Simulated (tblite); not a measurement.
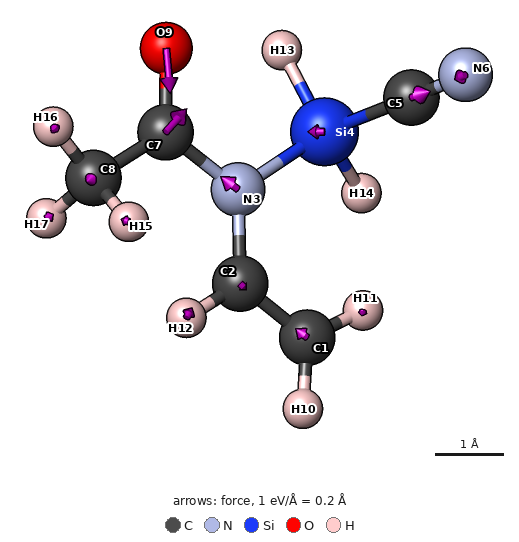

Starting geometry of C5H8N2OSi with the computed forces as purple arrows. A ball-and-stick model, seen at a tilt.

Computed with tblite 0.8.0, GFN2-xTB geometry optimisation, gas phase. 

What follows when this structure is relaxed?

It isn't relaxed: the largest force vector, on O9, is 3.48 eV/Å. The final displacements have little in common with the starting forces (cosine between the two patterns 0.13). H12 moves most after the best rigid fit: 0.78 Å. Largest moves by element: H 0.78 Å, N 0.67 Å, O 0.55 Å, C 0.50 Å, Si 0.15 Å. Among the contacts that change: Si4–O9 2.900 → 2.398 Å, N3–C7 1.447 → 1.346 Å, Si4–C5 1.834 → 1.864 Å, C7–O9 1.257 → 1.228 Å. Among the angles between lasting bonds that change: Si4–N3–C7 115.3° → 104.6°, C2–N3–Si4 122.2° → 130.7°, C5–Si4–H13 108.6° → 115.9°. Among other motions, groups turn about N3–Si4 by about 30°, C2–N3 by about 30°. After 105 geometry steps the energy has fallen by 13.3 kcal/mol.

Cost: the GFN2-xTB geometry optimisation behind this (17 atoms in its input) needed 1.4 s of wall time on one thread of Arm Neoverse N1, with a peak memory of 0.18 GiB. The host was shared with other jobs, which can slow a run.
